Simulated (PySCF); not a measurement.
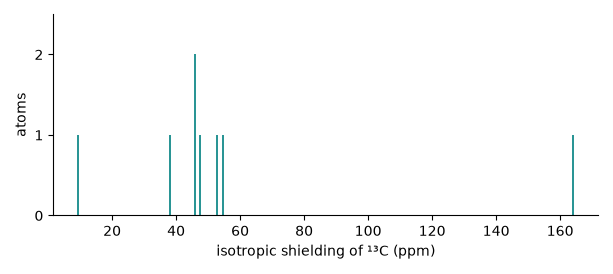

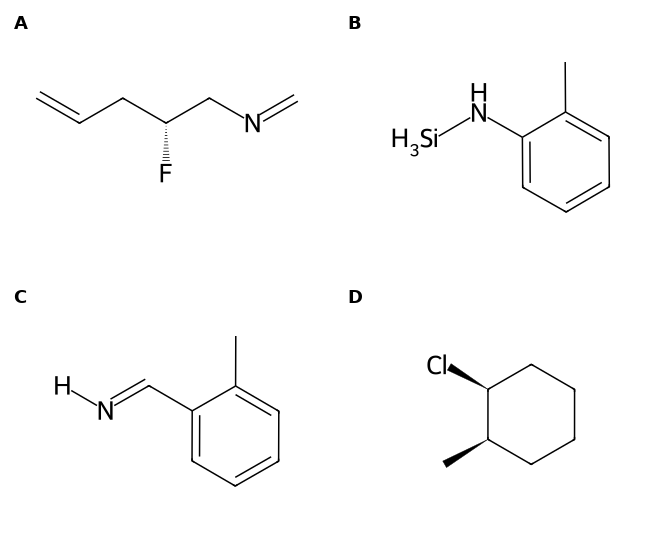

The sticks are computed shieldings of one of the molecules, for one fixed geometry (PBE0-D3(BJ)/def2-SVP) without averaging over rotations. Low shielding means a high chemical shift. Method: GIAO PBE0/pcSseg-1 NMR shielding, non-relativistic, IEF-PCM methanol (PySCF 2.14.0).

> Which molecule gives this pattern?

C, `[H]/N=C/c1ccccc1C`. Its 8 C atoms give lines at 9.3, 38.2, 46.0 (2 atoms), 47.6, 52.9, 54.5, 164.2 ppm.

Timing: 4 timed runs behind this (PBE0/pcSseg-1 NMR shielding; inputs of 18 to 21 atoms) took 24 to 39 s of wall time each, on one thread (processor not recorded).
